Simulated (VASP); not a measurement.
# A slab model of CdF2 (111), 2 units, part 2 of 3

How does CdF2 (111), 2 units behave as a surface?

VASP 6.6.1; PBE; plane waves and PAW (F, Cd).

So far. Step 2 (Surface relaxation): The run ended after 6 ionic steps, 0.061 eV below its first step, once the forces on the free atoms met EDIFFG = -0.03.

### Step 3. Vacuum level and density of states

A static run writes the electrostatic potential without exchange and correlation (LVHAR), which is flat in the vacuum and gives the level to count from. The dipole correction cancels the field that unlike faces would set up across the vacuum.

Contents of INCAR:

```
SYSTEM = CdF2
PREC = Normal
ENCUT = 400
EDIFF = 1E-06
NELM = 120
ISMEAR = 0
SIGMA = 0.05
LREAL = .FALSE.
ALGO = Fast
GGA = PE
NBANDS = 42
LORBIT = 11
LWAVE = .FALSE.
LCHARG = .TRUE.
LASPH = .TRUE.
IDIPOL = 3
LDIPOL = .TRUE.
DIPOL = 0.5 0.5 0.5
LVHAR = .TRUE.
LVACPOTAV = .TRUE.
LELF = .TRUE.
NEDOS = 1500
```

Contents of POSCAR:

```
CdF2
1.0
    3.8113055500      0.0000000000      0.0000000000
   -1.9056527800      3.3006874300      0.0000000000
    0.0000000000      0.0000000000     22.6678769264
F Cd
4 2
Direct
    0.6666666700      0.3333333300      0.3908063089
    0.0000000000      0.0000000000      0.4645373040
    0.3333333300      0.6666666700      0.5354626960
    0.6666666700      0.3333333300      0.6091936911
    0.3333333300      0.6666666700      0.4280468533
    0.0000000000      0.0000000000      0.5719531467
```

Contents of KPOINTS:

```
Automatic mesh
0
Gamma
12 12 1
0 0 0
```

Contents of KPOINTS_OPT:

```
Line mode
14
Line-mode
Reciprocal
  0.00000000   0.00000000   0.00000000 GAMMA
  0.50000000   0.00000000   0.00000000 M

  0.50000000   0.00000000   0.00000000 M
  0.33333333   0.33333333   0.00000000 K

  0.33333333   0.33333333   0.00000000 K
  0.00000000   0.00000000   0.00000000 GAMMA
```

Potentials, in the order of the species: F and Cd (PBE family, release 64).

Run with:

```sh
$ mpirun -np 2 vasp_std
```

What it wrote:

```text
[banner, memory and clock lines left out]
running    2 mpi-ranks, on    1 nodes
 distrk:  each k-point on    2 cores,    1 groups
 distr:  one band on    1 cores,    2 groups

 POSCAR found type information on POSCAR F Cd
 POSCAR found :  2 types and       6 ions
 LDA part: xc-table for (Slater+PW92), standard interpolation
 POSCAR, INCAR and KPOINTS ok, starting setup
 FFT: planning ... GRIDC
 FFT: planning ... GRID_SOFT
 FFT: planning ... GRID
 WAVECAR not read
 entering main loop
       N       E                     dE             d eps       ncg     rms          rms(c)
DAV:   1     0.393210483506E+03    0.39321E+03   -0.21317E+04  1708   0.841E+02
DAV:   2     0.915892836256E+01   -0.38405E+03   -0.36710E+03  1970   0.267E+02
DAV:   3    -0.249695073385E+02   -0.34128E+02   -0.33900E+02  1868   0.822E+01
DAV:   4    -0.252889061117E+02   -0.31940E+00   -0.31926E+00  1756   0.893E+00
DAV:   5    -0.252908190644E+02   -0.19130E-02   -0.19128E-02  1814   0.650E-01    0.132E+01
RMM:   6    -0.216196443521E+02    0.36712E+01   -0.10306E+01  1864   0.129E+01    0.101E+01
RMM:   7    -0.215372508056E+02    0.82394E-01   -0.43293E-01  1993   0.311E+00    0.572E+00
RMM:   8    -0.214630539799E+02    0.74197E-01   -0.14443E-01  1837   0.232E+00    0.189E+00
RMM:   9    -0.214603791601E+02    0.26748E-02   -0.22404E-02  1881   0.974E-01    0.243E-01
RMM:  10    -0.214617438863E+02   -0.13647E-02   -0.84220E-03  1933   0.372E-01    0.209E-01
RMM:  11    -0.214617170973E+02    0.26789E-04   -0.99663E-04  1932   0.164E-01    0.408E-02
RMM:  12    -0.214617373025E+02   -0.20205E-04   -0.16591E-04  1974   0.701E-02    0.663E-03
RMM:  13    -0.214617565169E+02   -0.19214E-04   -0.18510E-05  1948   0.197E-02    0.482E-03
RMM:  14    -0.214617805969E+02   -0.24080E-04   -0.52005E-06  1749   0.776E-03    0.481E-03
RMM:  15    -0.214617859093E+02   -0.53124E-05   -0.12465E-06  1646   0.403E-03    0.159E-03
RMM:  16    -0.214617992690E+02   -0.13360E-04   -0.95103E-07  1657   0.329E-03    0.214E-03
RMM:  17    -0.214618005919E+02   -0.13229E-05   -0.29643E-07  1535   0.190E-03    0.146E-03
RMM:  18    -0.214618022269E+02   -0.16351E-05   -0.74487E-08  1362   0.114E-03    0.142E-03
RMM:  19    -0.214618023851E+02   -0.15818E-06   -0.79274E-09  1048   0.682E-04
|                                                                             |
|           W    W    AA    RRRRR   N    N  II  N    N   GGGG   !!!           |
|           W    W   A  A   R    R  NN   N  II  NN   N  G    G  !!!           |
|           W    W  A    A  R    R  N N  N  II  N N  N  G       !!!           |
|           W WW W  AAAAAA  RRRRR   N  N N  II  N  N N  G  GGG   !            |
|           WW  WW  A    A  R   R   N   NN  II  N   NN  G    G                |
|           W    W  A    A  R    R  N    N  II  N    N   GGGG   !!!           |
|                                                                             |
|     Did not find any points to average over, which means that no vacuum     |
|     field-free region was found. Please increase the size of  your cell     |
|     in the dimension of the dipole correction to obtain accurate            |
|     workfunction values.                                                    |
|                                                                             |

   1 F= -.21461802E+02 E0= -.21461802E+02  d E =-.380997E-11
 Start KPOINTS_OPT (optional k-point list driver)
k-point batch [1-19\42]
       N       E                     dE             ncg
DAV:   1    -0.411975954707E+04   -0.20190E+05     1676
DAV:   2    -0.110894967392E+05   -0.69697E+04     2018
DAV:   3    -0.117310679135E+05   -0.64157E+03     1828
DAV:   4    -0.117372254013E+05   -0.61575E+01     1700
DAV:   5    -0.117372760110E+05   -0.50610E-01     1876
DAV:   6    -0.117372766488E+05   -0.63772E-03     1752
DAV:   7    -0.117372766599E+05   -0.11190E-04     1652
DAV:   8    -0.117372766602E+05   -0.27589E-06     1150
[...]
k-point batch [39-42\42]
       N       E                     dE             ncg
DAV:   1     0.176885434033E+05   -0.98347E+03      352
DAV:   2     0.161709424273E+05   -0.15176E+04      400
DAV:   3     0.160264991062E+05   -0.14444E+03      356
DAV:   4     0.160252456083E+05   -0.12535E+01      352
DAV:   5     0.160252376856E+05   -0.79227E-02      370
DAV:   6     0.160252376131E+05   -0.72475E-04      352
DAV:   7     0.160252376124E+05   -0.78822E-06      322
```

It took 3 min on 2 MPI ranks of AMD EPYC 7R43, shared host; peak memory 0.44 GiB; 6 min of CPU time.

Parts of OUTCAR (step 3):

```text
 Found     19 irreducible k-points:

   k-points           NKPTS =     19   k-points in BZ     NKDIM =     19   number of bands    NBANDS=     42

   NELECT =      52.0000    total number of electrons

 E-fermi :  -6.2622

 k-point     1 :       0.0000    0.0000    0.0000
  band No.  band energies     occupation
    ...
     22      -6.8970      2.00000
     23      -6.7311      2.00000
     24      -6.7308      2.00000
     25      -6.7163      2.00000
     26      -6.7160      2.00000
     27      -3.2261      0.00000
     28      -1.9131      0.00000
     29       1.0652      0.00000
     30       1.6970      0.00000
     31       1.8255      0.00000
    ...

 k-point     2 :       0.0833    0.0000    0.0000
  band No.  band energies     occupation
    ...
     22      -6.8859      2.00000
     23      -6.7748      2.00000
     24      -6.7320      2.00000
     25      -6.7256      2.00000
     26      -6.7002      2.00000
     27      -3.0223      0.00000
     28      -1.7868      0.00000
     29       1.1593      0.00000
     30       1.7802      0.00000
     31       1.9215      0.00000
    ...

  Total       -7.1187257     -7.1187257     -4.8361646      0.0000000     -0.0000000     -0.0000000
  in kB      -39.9966694    -39.9966694    -27.1720651      0.0000001     -0.0000000     -0.0000000
  external PRESSURE =     -35.7218013 kB  Pullay stress =       0.0000000 kB

 POSITION                                       TOTAL-FORCE (eV/Angst)
 -----------------------------------------------------------------------------------
      1.90565      1.10023      8.85875        -0.000000      0.000000      0.010490
      0.00000      0.00000     10.53007         0.000000      0.000000     -0.023463
     -0.00000      2.20046     12.13780        -0.000000      0.000000      0.023463
      1.90565      1.10023     13.80913         0.000000      0.000000     -0.010490
     -0.00000      2.20046      9.70291         0.000000     -0.000000     -0.006610
      0.00000      0.00000     12.96496        -0.000000      0.000000      0.006610
 -----------------------------------------------------------------------------------
    total drift:                               -0.000016      0.000006     -0.000417

  FREE ENERGIE OF THE ION-ELECTRON SYSTEM (eV)
  ---------------------------------------------------
  free  energy   TOTEN  =       -21.4618023851 eV

  energy  without entropy=      -21.4618023851  energy(sigma->0) =      -21.46180239

 vacuum level on the upper side and lower side of the slab         1.903         1.903

 total charge
# of ion       s       p       d       tot
------------------------------------------
    1        1.772   4.327   0.000   6.099
    2        1.775   4.349   0.000   6.123
    3        1.775   4.349   0.000   6.123
    4        1.772   4.327   0.000   6.099
    5        0.227   0.169   9.664  10.061
    6        0.227   0.169   9.664  10.061
--------------------------------------------------
tot          7.548  17.689  19.329  44.566

[... 8 parts as in an earlier step ...]

[... 6 further parts left out ...]
```

This step gave:

```
electronic cycles                                 : 19
Fermi energy                                      : -6.262 eV
least gap on mesh and path                        : 3.254 eV
least direct gap on mesh and path                 : 3.490 eV
vacuum levels                                     : 1.924, 1.924 eV
ionisation potentials of the upper and lower face : 8.405, 8.405 eV
electron affinities of the upper and lower face   : 5.150, 5.150 eV
```

The electronic bands at the labelled points (eV, zero at the valence-band top; v1 is the highest filled band, c1 the lowest empty one):

```csv
point,v4,v3,v2,v1,c1,c2,c3,c4
Γ,-0.25,-0.25,-0.24,-0.24,3.25,4.57,7.55,8.18
M,-0.36,-0.23,-0.14,0.00,6.64,6.83,9.15,9.27
K,-0.27,-0.21,-0.21,-0.09,7.05,7.05,10.36,10.37
Γ,-0.25,-0.25,-0.24,-0.24,3.25,4.57,7.55,8.18
```

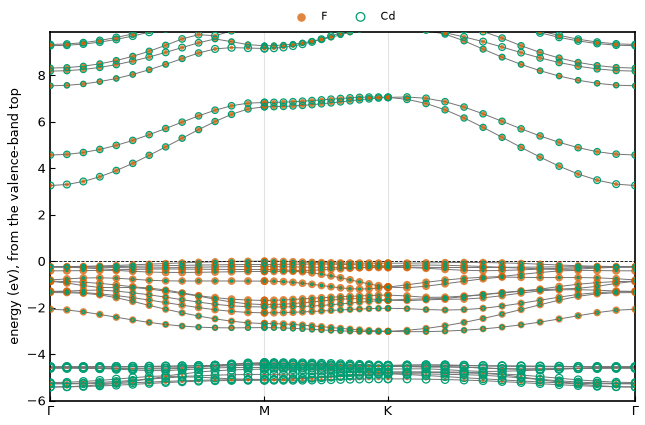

Electronic bands along the path; dots are coloured as in the legend, and their area grows with the weight.

The density of states has structure finer than the step of the table below, so its rows give means over 2 eV, whole bins alone (the curve runs from -12.0 to 11.2 eV). Peaks (eV: height): total -5.1: 23.7, -4.5: 44.0, -1.6: 11.7, -0.3: 24.0; F p -2.9: 3.81, -1.6: 7.65, -0.9: 7.04, -0.3: 17.6; Cd s -2.9: 0.764, 5.8: 0.810, 6.5: 1.37, 6.8: 2.29; Cd p 9.2: 0.619, 9.6: 0.642, 9.9: 0.514, 11.0: 0.598; Cd d -5.1: 18.7, -4.5: 41.1.

Means over bins of 0.080 eV. The density of states by energy, zero at the valence-band top; means over each step; values in states/eV/cell:

```
energy (eV)  total     F p     Cd s     Cd p     Cd d
         -8      0       0        0        0        0
         -6   2.72   0.298  0.00313  0.00350     2.12
         -4   7.46   0.342   0.0234  0.00374     6.60
         -2   5.98    3.73    0.188    0.127    0.447
          0   5.87    4.32  0.00572   0.0249    0.490
          2      0       0        0        0        0
          4  0.352  0.0496    0.115  0.00463  0.00140
          6   1.56   0.353    0.580   0.0257  0.00862
          8  0.959  0.0751   0.0620   0.0449  0.00337
         10   3.93   0.233    0.137    0.360   0.0157
```

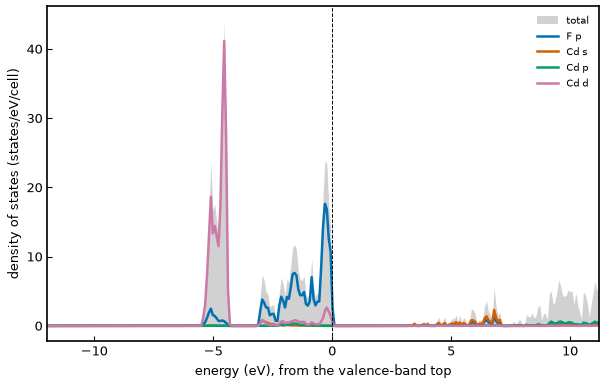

Density of states against energy.

The planar average of the electrostatic potential oscillates, so the rows of the table below give means over windows of 1 Å about each position, cut where the curve ends. Its maxima inside the range that stand out by 2 % of the span (Å: eV): 9.6: 0.900, 11.3: 6.53, 13.1: 0.899. Its minima: 9.0: -1.33, 10.3: -1.44, 12.3: -1.44, 13.7: -1.33.

Zero at the Fermi level. Planar average of the electrostatic potential against height; means over each step:

```
height (Å)  planar average of the electrostatic potential (eV)
         0                                                8.19
         1                                                8.19
         2                                                8.19
         3                                                8.19
         4                                                8.19
         5                                                8.19
         6                                                8.18
         7                                                8.15
         8                                                6.95
         9                                              0.0237
        10                                             -0.0576
        11                                                3.76
        12                                                1.23
        13                                               0.342
        14                                                1.84
        15                                                7.84
        16                                                8.17
        17                                                8.18
        18                                                8.19
        19                                                8.19
        20                                                8.19
        21                                                8.19
        22                                                8.19
```

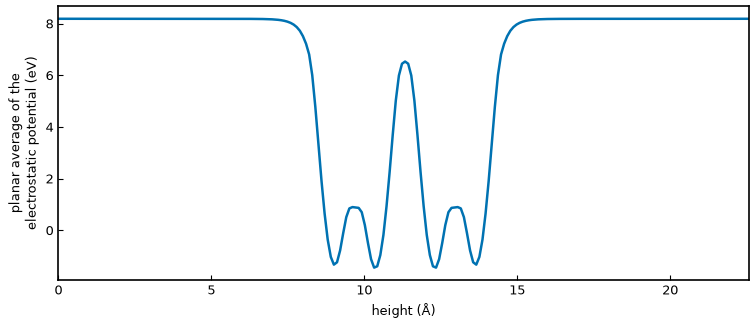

Planar average of the electrostatic potential against height.

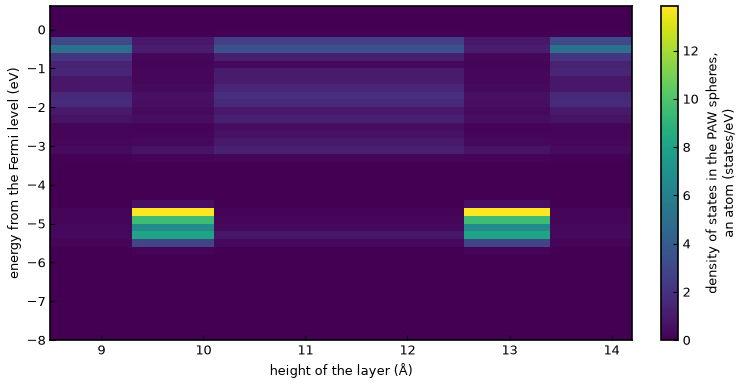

Density of states in the PAW spheres, an atom over height of the layer and energy from the Fermi level.

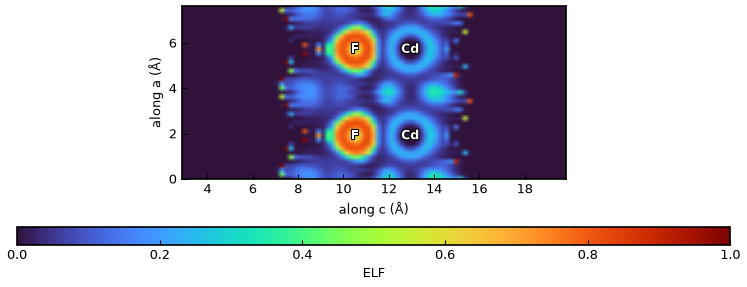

ELF in the ca plane at fractional y = 0.000, with atoms of F and Cd within 0.2 Å of it. It is the smooth field of the valence electrons, not physical close to the nuclei. The map starts off the cell's origin, so that atoms lie inside it. The far vacuum is left out of the map.

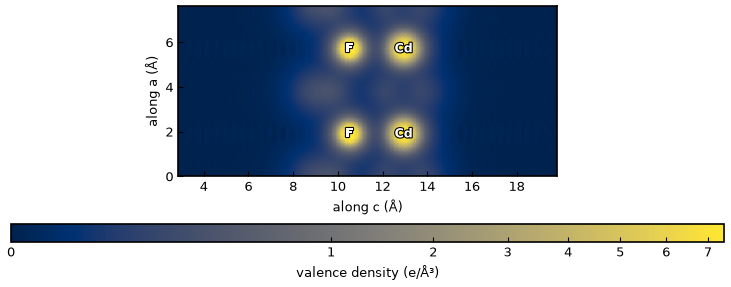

Valence density in the ca plane at fractional y = 0.000, with atoms of F and Cd within 0.2 Å of it. It is the smooth field of the valence electrons, not physical close to the nuclei. The map starts off the cell's origin, so that atoms lie inside it. The colour scale is stretched toward low values. The far vacuum is left out of the map.

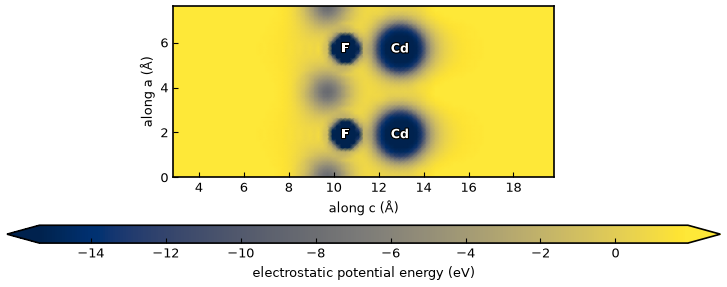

Electrostatic potential energy in the ca plane at fractional y = 0.000, with atoms of F and Cd within 0.2 Å of it. With pseudopotentials it is smooth inside the atoms' cores, unlike the true potential. The map starts off the cell's origin, so that atoms lie inside it. The far vacuum is left out of the map.

The map of layer states is cut here 0.5 eV above the Fermi level, so it leaves out the states above that.

The vacuum level lies 8.40 eV above the highest filled level at the upper face; both faces agree, as the slab has next to no dipole.

The program found no field-free point at its default tolerance, and its printed vacuum level lies off the flat part of the planar average, by -0.02 eV at the upper face; the levels here are read from the flat part.

(Continued in part 3 of 3.)

[Lines on the potential files, build, host, timing and source positions are cut from VASP's logs without a mark.]

[Logs are printed without paths, hosts, clocks, repeated set-up lines and the standing remarks that a program may print on its own settings, such as how far it seeks lower states.]

[Hosts, paths, dates, database ids (printed as entryN), source tags and the programs' standing remarks are cut or masked in the printed files.]

[Runs that stopped without an error message from VASP are left out.]

[In band tables of VASP the shares of atoms and orbitals are scaled to a sum of 1 inside the atoms' spheres.]
